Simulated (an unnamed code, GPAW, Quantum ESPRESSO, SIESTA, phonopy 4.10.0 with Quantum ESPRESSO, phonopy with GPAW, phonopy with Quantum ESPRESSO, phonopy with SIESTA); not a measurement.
**ScBe3 (Pm-3m): modes at Γ in several programs**

Wanted: relaxed cell and Γ modes of ScBe3 (Pm-3m), from more than one program.

Program: Quantum ESPRESSO 7.5. Level of theory: DFT LDA, scalar-relativistic, plane waves, JTH PAW pseudopotentials (first level). Results are calculated unless marked as measured.

The structure was built from a prototype and need not be the compound's stable phase.

**1. Set-up**

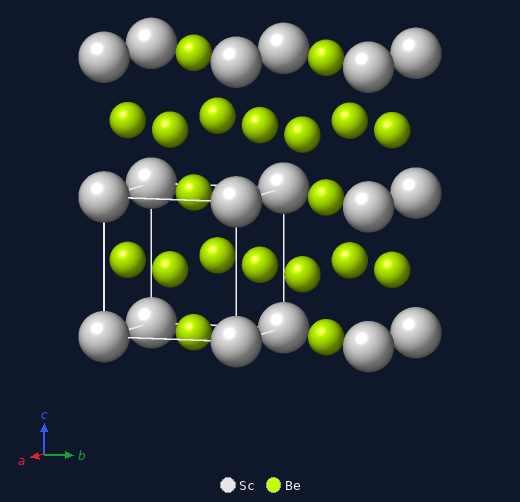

The cell as given, slightly off an axis (scandium white, beryllium green). 1×2×2 cells are drawn. Some periodic images of atoms are drawn too.

**2. A probe with smearing**

A cheap run with smearing and empty bands tells whether the crystal has a gap, which sets the smearing width and the k meshes later on.

This step: DFT LDA, scalar-relativistic, plane waves, PAW; PAW set soft_1 (unnamed code).

File input.yaml:

```yaml
crystal:
  lattice:
    - [3.60984957, 0.0, 0.0]
    - [0.0, 3.60984957, 0.0]
    - [0.0, 0.0, 3.60984957]
  atoms:
    - { symbol: Sc, position: [0.0, 0.0, 0.0] }
    - { symbol: Be, position: [0.0, 0.5, 0.5] }
    - { symbol: Be, position: [0.5, 0.0, 0.5] }
    - { symbol: Be, position: [0.5, 0.5, 0.0] }
kpoints:
  mp_grid: { grid: [6, 6, 6] }
hamiltonian:
  xc: lda
  pseudopotentials: { kind: paw, paw: { folder: soft_1 }, xc_functional: pbe }
scf:
  occupations: { method: gaussian, width: 0.1 }
output:
  forces: true
  stress: true
  eigenvalues: true
```

Started as:

```bash
$ dft run input.yaml --threads 4 --pin off --max-ram 9216MiB --backend cpu --events-out ev --progress --plain --runs-dir out
```

Numbers of over 12 decimals in the logs are rounded to 6 here.

The program printed:

```text
Engine: dft, aarch64-unknown-linux-gnu
Pseudopotentials: kind: paw
Pseudopotential: Sc, paw, valence charge 11, recommended cutoff 420 eV (normal), soft_1/Sc.paw
Pseudopotential: Be, paw, valence charge 2, recommended cutoff 420 eV (normal), soft_1/Be.paw
Functional definition: SPW92
  exchange = slater_x
  correlation = pw_c
Crystal: 4 atoms, lattice volume = 47.040 Å³
Basis set: ecut = 420 eV, 925 PW (Γ)
Bands: 13, of which v1, the nominal top of the filled ones, is band 9 counted from 1 (8 counted from 0)
Symmetry: 48 space group operations
Space group: Pm-3m (ITA 221), of the structure as read, at distance tolerance 3.6e-5 Å
k-points: 20 of 216
Non-local potential: Sc, projectors of the file, l = 0: 3, l = 1: 2, l = 2: 3, l = 3: 1
Non-local potential: Be, projectors of the file, l = 0: 2, l = 1: 2, l = 2: 1
PAW form: soft (Blöchl's): semilocal exchange-correlation on the pseudo side does not see the compensation charge
[...]
E_smearing   = -0.017739  (= −TS)
  E_closure    = -0.000000  (closes the sum)
  Σ components = -2352.558884   (vs F -2352.558884, Δ=0.00e0)
--- Forces (eV/Å), atoms counted from 1 ---
  atom   1  Sc    -0.00000000    -0.00000000     0.00000000
  atom   2  Be     0.00000000     0.00000000     0.00000000
  atom   3  Be    -0.00000000    -0.00000000     0.00000000
  atom   4  Be     0.00000000     0.00000000     0.00000000
  max |Σ_I F_I| component: 7.40e-32 eV/Å
--- Stress (GPa, compression-positive) ---
        3.079059      -0.000000       0.000000
       -0.000000       3.079059      -0.000000
        0.000000       0.000000       3.079059
  P = ⅓ Tr σ = 3.0791 GPa (30.791 kbar)
--- Band table (eV; the first three rows and the last of 20) ---
  k-point 0: bands = [... 5 lower, 7.5516, 7.5516, 8.1357, 8.1357, 8.1357, 11.1788, 11.1788, 11.1788]
  k-point 1: bands = [... 5 lower, 6.1221, 7.5522, 8.0013, 8.0013, 9.1784, 11.1858, 11.1858, 11.2263]
  k-point 2: bands = [... 5 lower, 4.2551, 7.5533, 7.7137, 7.7137, 10.5916, 11.3245, 11.4808, 11.4808]
  k-point 19: bands = [... 5 lower, 6.0780, 6.0780, 6.0780, 6.8560, 6.8560, 6.8560, 12.2850, 12.2850]
[key lines of the parts left out:]
SCF converged after 7 iterations
Free energy (F): -2352.558884 eV
Fermi energy:    7.790168 eV
```

Elapsed: 0.67 s, on 4 threads of Arm Neoverse N1, shared host; peak memory 0.28 GiB; 1.9 s of CPU time.

Worked out from the results:

```yaml
pressure: 3.079 GPa
volume_per_atom: 11.76 Å³
gap_on_the_k_mesh: 0 eV
```

No gap opens on this mesh, so smearing is kept; the start stands at 3.1 GPa.

**3. The level's own cell, Quantum ESPRESSO LDA**

A level has its own equilibrium cell, which is sought here; levels that aren't relaxed below take the first one's cell. Plane waves with JTH PAW potentials: the basis doesn't move with the atoms and converges with the cutoff.

This step: DFT LDA, scalar-relativistic, plane waves, JTH PAW pseudopotentials (Quantum ESPRESSO 7.5).

File relax.py:

```python
import os
import numpy as np
from ase.io import read, write
from ase.calculators.espresso import Espresso, EspressoProfile
from ase.constraints import FixSymmetry
from ase.optimize import BFGS
from ase.filters import FrechetCellFilter

def calculator(label):
    return Espresso(profile=EspressoProfile(command='mpirun -n 4 pw.x -nk 4', pseudo_dir=os.path.abspath('pseudo')), directory=label,
                    pseudopotentials={'Sc': 'Sc.upf', 'Be': 'Be.upf'}, kpts=(12, 12, 12),
                    input_data=dict(ecutwfc=68.0, ecutrho=340.0, occupations='smearing', smearing='fd', degauss=0.00735, conv_thr=1e-10,
                                    mixing_beta=0.7, electron_maxstep=200, tprnfor=True, tstress=True, disk_io='none'))

atoms = read('POSCAR')
atoms.set_constraint(FixSymmetry(atoms, symprec=1e-3))
atoms.calc = calculator('relax')
opt = BFGS(FrechetCellFilter(atoms), trajectory='relax.traj')
if not opt.run(fmax=0.002, steps=80):
    raise RuntimeError('relaxation not converged')
print('cell', atoms.cell.cellpar().round(4), 'volume per atom', round(atoms.get_volume() / len(atoms), 4))
```

File POSCAR:

```
Sc Be
 1.0000000000000000
     3.6098495700000002    0.0000000000000000    0.0000000000000000
     0.0000000000000000    3.6098495700000002    0.0000000000000000
     0.0000000000000000    0.0000000000000000    3.6098495700000002
 Sc  Be 
   1   3
Direct
  0.0000000000000000  0.0000000000000000  0.0000000000000000
  0.0000000000000000  0.4999999999999999  0.4999999999999999
  0.4999999999999999  0.0000000000000000  0.4999999999999999
  0.4999999999999999  0.4999999999999999  0.0000000000000000
```

Started as:

```bash
$ python relax.py
```

The program printed:

```text
[clock times left out]
Step          Energy          fmax
BFGS:    0    -3278.822811        0.224826
BFGS:    1    -3278.824961        0.205919
BFGS:    2    -3278.836881        0.006789
BFGS:    3    -3278.836931        0.000356
cell [ 3.6456  3.6456  3.6456 90.     90.     90.    ] volume per atom 12.1125
```

Hardware: 4 MPI ranks.

Relaxation path:

| step | energy less that of the first step (eV) | volume (Å³) |
| --- | --- | --- |
| 1 | 0.0000 | 47.04 |
| 2 | -0.0021 | 47.15 |
| 3 | -0.0141 | 48.41 |
| 4 | -0.0141 | 48.45 |

| conventional cell, symmetrised | before | after | change |
| --- | --- | --- | --- |
| a (Å) | 3.610 | 3.646 | +1.0 % |
| b (Å) | 3.610 | 3.646 | +1.0 % |
| c (Å) | 3.610 | 3.646 | +1.0 % |
| volume (Å³/atom) | 11.76 | 12.11 | +3.0 % |

Final coordinates:

```
Sc Be
1.0
     3.64557    0.00000    0.00000
     0.00000    3.64557    0.00000
     0.00000    0.00000    3.64557
Sc Be
1 3
Cartesian
  0.0000 0.0000 0.0000
  0.0000 1.8228 1.8228
  1.8228 0.0000 1.8228
  1.8228 1.8228 0.0000
```

Worked out from the results:

* volume per atom: 12.11 Å³

The cutoff is raised for this step, since the stress converges more slowly than the forces and a low one would shrink the cell.

**4. Forces on displaced atoms, Quantum ESPRESSO LDA (own cell)**

At the zone centre all cells move alike, so single atoms of the unit cell are moved, by 0.02 Å along the few directions that symmetry leaves unlike.

File forces.py:

```python
import os
import numpy as np
from ase.io import read, write
from ase.calculators.espresso import Espresso, EspressoProfile
from glob import glob

def calculator(label):
    return Espresso(profile=EspressoProfile(command='mpirun -n 4 pw.x -nk 4', pseudo_dir=os.path.abspath('pseudo')), directory=label,
                    pseudopotentials={'Sc': 'Sc.upf', 'Be': 'Be.upf'}, kpts=(12, 12, 12),
                    input_data=dict(ecutwfc=50.0, ecutrho=250.0, occupations='smearing', smearing='fd', degauss=0.00735, conv_thr=1e-10,
                                    mixing_beta=0.7, electron_maxstep=200, tprnfor=True, tstress=False, disk_io='none'))

forces = []
for name in sorted(glob('POSCAR-*')):
    atoms = read(name, format='vasp')
    atoms.calc = calculator(name.replace('POSCAR', 'disp'))
    forces.append(atoms.get_forces())
    print(name, 'energy', round(atoms.get_potential_energy(), 6), 'eV  largest force', round(float(abs(forces[-1]).max()), 5), 'eV/A', flush=True)
np.save('forces.npy', np.array(forces))
```

File POSCAR:

```
Sc Be
 1.0000000000000000
     3.6455669000000017    0.0000000000000000    0.0000000000000000
     0.0000000000000000    3.6455669000000017    0.0000000000000000
     0.0000000000000000    0.0000000000000000    3.6455669000000017
 Sc  Be 
   1   3
Direct
  0.0000000000000000  0.0000000000000000  0.0000000000000000
  0.0000000000000000  0.5000000000000000  0.5000000000000000
  0.5000000000000000  0.0000000000000000  0.5000000000000000
  0.5000000000000000  0.5000000000000000  0.0000000000000000
```

File displace.py:

```python
import phonopy
from phonopy.interface.calculator import read_crystal_structure, write_supercells_with_displacements

cell, info = read_crystal_structure('POSCAR', interface_mode='vasp')
ph = phonopy.Phonopy(cell, supercell_matrix=[1, 1, 1], primitive_matrix='P')
ph.generate_displacements(distance=0.02)
write_supercells_with_displacements('vasp', ph.supercell, ph.supercells_with_displacements)
ph.save('phonopy_disp.yaml')
print(len(ph.supercells_with_displacements), 'displaced supercells of', len(ph.supercell), 'atoms')
```

Started as:

```bash
$ python displace.py
$ python forces.py
```

The program printed:

```text
POSCAR-001 energy -3278.796196 eV  largest force 0.23323 eV/A
POSCAR-002 energy -3278.797986 eV  largest force 0.07459 eV/A
```

The largest force components lie between 0.075 and 0.23 eV/Å. The forces are taken at 50 Ry, well under the cutoff of the relaxation, so they carry a larger basis error.

**5. From forces to phonons, Quantum ESPRESSO LDA (own cell)**

Forces over shifts give the constants, symmetry fills in the rest, and the drift of the forces is removed so that the acoustic modes vanish at Γ.

File phonons.py:

```python
import numpy as np
import phonopy

ph = phonopy.load('phonopy_disp.yaml', produce_fc=False, is_nac=False)
f = np.load('forces.npy')
ph.forces = f - f.mean(axis=1, keepdims=True)
ph.produce_force_constants()
ph.symmetrize_force_constants()
ph.run_qpoints([[0, 0, 0]])
print('THz', np.round(ph.qpoints.frequencies[0], 3))
ph.set_irreps([0, 0, 0], degeneracy_tolerance=0.05)
ph.show_irreps()
```

Started as:

```bash
$ python phonons.py
```

The program printed:

```text
THz [-1.242 -1.242 -1.242 -0.    -0.     0.    12.848 12.848 12.848 13.769
 13.769 13.769]

-------------------------------
  Irreducible representations
-------------------------------
q-point: [0. 0. 0.]
Point group: m-3m
Point group at q-point: m-3m

Original rotation matrices:

     1         2         3         4         5         6
 --------  --------  --------  --------  --------  --------
  1  0  0  -1  0  0   0 -1  0   0  1  0  -1  0  0   1  0  0
  0  1  0   0 -1  0   1  0  0  -1  0  0   0 -1  0   0  1  0
  0  0  1   0  0 -1   0  0  1   0  0 -1   0  0  1   0  0 -1

     7         8         9        10        11        12
 --------  --------  --------  --------  --------  --------
  0  1  0   0 -1  0   1  0  0  -1  0  0   0 -1  0   0  1  0
 -1  0  0   1  0  0   0 -1  0   0  1  0  -1  0  0   1  0  0
  0  0  1   0  0 -1   0  0 -1   0  0  1   0  0 -1   0  0  1

    13        14        15        16        17        18
 --------  --------  --------  --------  --------  --------
 -1  0  0   1  0  0   0  1  0   0 -1  0   0  0  1   0  0 -1
  0  1  0   0 -1  0   1  0  0  -1  0  0   1  0  0  -1  0  0
  0  0 -1   0  0  1   0  0 -1   0  0  1   0  1  0   0 -1  0

    19        20        21        22        23        24
 --------  --------  --------  --------  --------  --------
  0  0  1   0  0 -1   0  0  1   0  0 -1   0  0  1   0  0 -1
  0 -1  0   0  1  0  -1  0  0   1  0  0   0  1  0   0 -1  0
  1  0  0  -1  0  0   0 -1  0   0  1  0  -1  0  0   1  0  0

    25        26        27        28        29        30
 --------  --------  --------  --------  --------  --------
  0  0 -1   0  0  1   0  0 -1   0  0  1   0  0 -1   0  0  1
  1  0  0  -1  0  0   0 -1  0   0  1  0  -1  0  0   1  0  0
  0 -1  0   0  1  0  -1  0  0   1  0  0   0  1  0   0 -1  0

    31        32        33        34        35        36
 --------  --------  --------  --------  --------  --------
  0  0 -1   0  0  1   0  1  0   0 -1  0   1  0  0  -1  0  0
[...]
37        38        39        40        41        42
 --------  --------  --------  --------  --------  --------
[...]
43        44        45        46        47        48
 --------  --------  --------  --------  --------  --------
[...]
Transformation matrix:

 1.000  0.000  0.000
 0.000  1.000  0.000
 0.000  0.000  1.000

Rotation matrices after transformation matrix:

     E         i        C4        S4       C4^2       sgh
 --------  --------  --------  --------  --------  --------
[...]
C4        S4       C4^2       sgh       C2        sgd
 --------  --------  --------  --------  --------  --------
[...]
C4^2       sgh       C2        sgd       C3        S6
 --------  --------  --------  --------  --------  --------
[...]
C2        sgd       C3        S6        C4        S4
 --------  --------  --------  --------  --------  --------
[...]
C3        S6        C2        sgd       C3        S6
 --------  --------  --------  --------  --------  --------
[...]
C4        S4        C3        S6        C4        S4
 --------  --------  --------  --------  --------  --------
[...]
0  1  0   0 -1  0   0  0  1   0  0 -1   0  0  1   0  0 -1
  1  0  0  -1  0  0   1  0  0  -1  0  0   0 -1  0   0  1  0

    C3        S6        C2        sgd       C3        S6
 --------  --------  --------  --------  --------  --------
  0 -1  0   0  1  0  -1  0  0   1  0  0   0 -1  0   0  1  0
  0  0  1   0  0 -1   0  0  1   0  0 -1   0  0 -1   0  0  1
 -1  0  0   1  0  0   0  1  0   0 -1  0   1  0  0  -1  0  0

    C2        sgd       C3        S6        C4        S4
 --------  --------  --------  --------  --------  --------
 -1  0  0   1  0  0   0  1  0   0 -1  0   1  0  0  -1  0  0
  0  0 -1   0  0  1   0  0 -1   0  0  1   0  0 -1   0  0  1
  0 -1  0   0  1  0  -1  0  0   1  0  0   0  1  0   0 -1  0

Character table:

  1 (  -1.242): T1u
    ( 3,   0.0) ( 3, 180.0) ( 1,   0.0) ( 1, 180.0) ( 1, 180.0) ( 1,   0.0)
    ( 1,   0.0) ( 1, 180.0) ( 1, 180.0) ( 1,   0.0) ( 1, 180.0) ( 1,   0.0)
    ( 1, 180.0) ( 1,   0.0) ( 1, 180.0) ( 1,   0.0) ( 0,   0.0) ( 0,   0.0)
    ( 1, 180.0) ( 1,   0.0) ( 0,   0.0) ( 0,   0.0) ( 1,   0.0) ( 1, 180.0)
    ( 0,   0.0) ( 0,   0.0) ( 1, 180.0) ( 1,   0.0) ( 0,   0.0) ( 0,   0.0)
    ( 1,   0.0) ( 1, 180.0) ( 0,   0.0) ( 0,   0.0) ( 1,   0.0) ( 1, 180.0)
    ( 0,   0.0) ( 0,   0.0) ( 1, 180.0) ( 1,   0.0) ( 0,   0.0) ( 0,   0.0)
    ( 1, 180.0) ( 1,   0.0) ( 0,   0.0) ( 0,   0.0) ( 1,   0.0) ( 1, 180.0)

  4 (  -0.000): T1u
    ( 3,   0.0) ( 3, 180.0) ( 1,   0.0) ( 1, 180.0) ( 1, 180.0) ( 1,   0.0)
    ( 1,   0.0) ( 1, 180.0) ( 1, 180.0) ( 1,   0.0) ( 1, 180.0) ( 1,   0.0)
    ( 1, 180.0) ( 1,   0.0) ( 1, 180.0) ( 1,   0.0) ( 0,   0.0) ( 0,   0.0)
    ( 1, 180.0) ( 1,   0.0) ( 0,   0.0) ( 0,   0.0) ( 1,   0.0) ( 1, 180.0)
    ( 0,   0.0) ( 0,   0.0) ( 1, 180.0) ( 1,   0.0) ( 0,   0.0) ( 0,   0.0)
    ( 1,   0.0) ( 1, 180.0) ( 0,   0.0) ( 0,   0.0) ( 1,   0.0) ( 1, 180.0)
    ( 0,   0.0) ( 0,   0.0) ( 1, 180.0) ( 1,   0.0) ( 0,   0.0) ( 0,   0.0)
    ( 1, 180.0) ( 1,   0.0) ( 0,   0.0) ( 0,   0.0) ( 1,   0.0) ( 1, 180.0)

  7 (  12.848): T2u
[...]
10 (  13.769): T1u
    ( 3,   0.0) ( 3, 180.0) ( 1,   0.0) ( 1, 180.0) ( 1, 180.0) ( 1,   0.0)
    ( 1,   0.0) ( 1, 180.0) ( 1, 180.0) ( 1,   0.0) ( 1, 180.0) ( 1,   0.0)
    ( 1, 180.0) ( 1,   0.0) ( 1, 180.0) ( 1,   0.0) ( 0,   0.0) ( 0,   0.0)
    ( 1, 180.0) ( 1,   0.0) ( 0,   0.0) ( 0,   0.0) ( 1,   0.0) ( 1, 180.0)
    ( 0,   0.0) ( 0,   0.0) ( 1, 180.0) ( 1,   0.0) ( 0,   0.0) ( 0,   0.0)
    ( 1,   0.0) ( 1, 180.0) ( 0,   0.0) ( 0,   0.0) ( 1,   0.0) ( 1, 180.0)
    ( 0,   0.0) ( 0,   0.0) ( 1, 180.0) ( 1,   0.0) ( 0,   0.0) ( 0,   0.0)
    ( 1, 180.0) ( 1,   0.0) ( 0,   0.0) ( 0,   0.0) ( 1,   0.0) ( 1, 180.0)
```

Numbers from this step:

| Quantity | Value |
| --- | --- |
| highest optical zone-centre mode (no LO-TO term) | 459.3 cm⁻¹ |
| lowest optical zone-centre mode | -41.44 cm⁻¹ |

No LO-TO term; unit eigenvectors of the mass-weighted matrix. The modes at Γ (shares of kinetic energy by element, %) (negative means imaginary):

| mode | frequency (cm⁻¹) | symmetry | Sc % | Be % |
| --- | --- | --- | --- | --- |
| 1 | -41.4 | T1u | 4 | 96 |
| 2 | -41.4 | T1u | 4 | 96 |
| 3 | -41.4 | T1u | 4 | 96 |
| 4 | 0.0 | T1u | 62 | 38 |
| 5 | 0.0 | T1u | 62 | 38 |
| 6 | 0.0 | T1u | 62 | 38 |
| 7 | 428.6 | T2u | 0 | 100 |
| 8 | 428.6 | T2u | 0 | 100 |
| 9 | 428.6 | T2u | 0 | 100 |
| 10 | 459.3 | T1u | 33 | 67 |
| 11 | 459.3 | T1u | 33 | 67 |
| 12 | 459.3 | T1u | 33 | 67 |

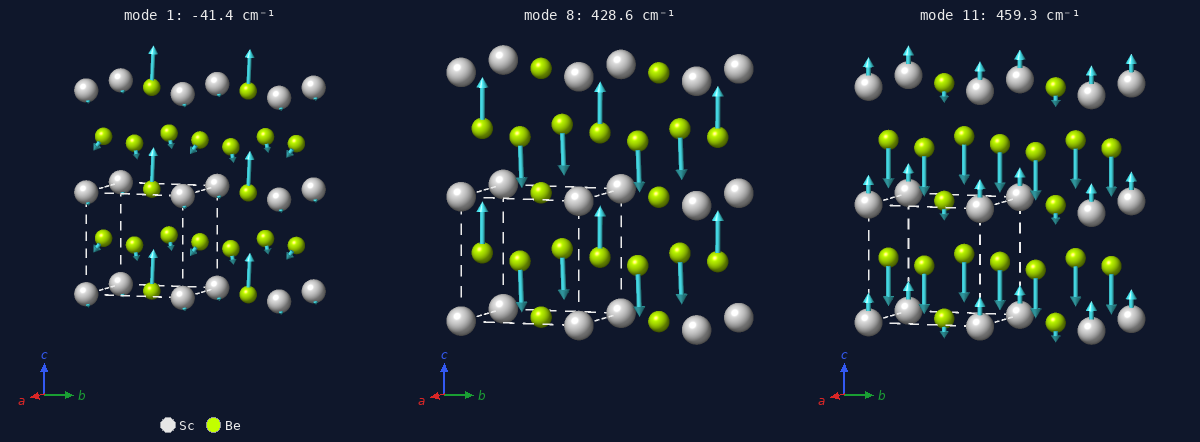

Displacement patterns of modes 1, 8 and 11 at Γ; arrows are exaggerated. 1×2×2 cells are drawn. Some periodic images of atoms are drawn too.

The lowest optical mode at Γ is imaginary, 41i cm⁻¹.

**6. Forces on displaced atoms, GPAW LDA**

Plane waves don't move with the atoms and converge with the cutoff; the PAW setups add fixed atomic parts.

This step: DFT LDA, scalar-relativistic, plane waves, GPAW PAW setups (GPAW 26.7.0).

File forces.py:

```python
import os
import numpy as np
from ase.io import read, write
from gpaw import GPAW, PW, FermiDirac
from glob import glob
from ase.parallel import parprint, world

def calculator(label):
    return GPAW(mode=PW(650), xc='LDA', kpts={'size': (12, 12, 12), 'gamma': True}, occupations=FermiDirac(0.1),
                convergence={'forces': 1e-4, 'density': 1e-7}, maxiter=200, txt=label + '.txt')

forces = []
for name in sorted(glob('POSCAR-*')):
    atoms = read(name, format='vasp')
    atoms.calc = calculator(name.replace('POSCAR', 'disp'))
    forces.append(atoms.get_forces())
    parprint(name, 'energy', round(atoms.get_potential_energy(), 6), 'eV  largest force', round(float(abs(forces[-1]).max()), 5), 'eV/A', flush=True)
if world.rank == 0:
    np.save('forces.npy', np.array(forces))
```

POSCAR is that of step 4.

displace.py is that of step 4.

Started as:

```bash
$ python displace.py
$ mpirun -n 4 gpaw python forces.py
```

The program printed:

```text
POSCAR-001 energy -16.699695 eV  largest force 0.23259 eV/A
POSCAR-002 energy -16.70146 eV  largest force 0.0743 eV/A
```

Worked out from the results:

```
net force left over, by displaced cell : 0, 0 eV/Å
```

The largest force components lie between 0.074 and 0.23 eV/Å.

[end of part 1 of 2]

[Host names and launcher messages were left out of these logs when they were recorded.]

[Logs are printed without paths, hosts, clocks, repeated set-up lines and the standing remarks that a program may print on its own settings, such as how far it seeks lower states.]

[Hosts, paths, dates, database ids (printed as entryN), source tags and the programs' standing remarks are cut or masked in the printed files.]
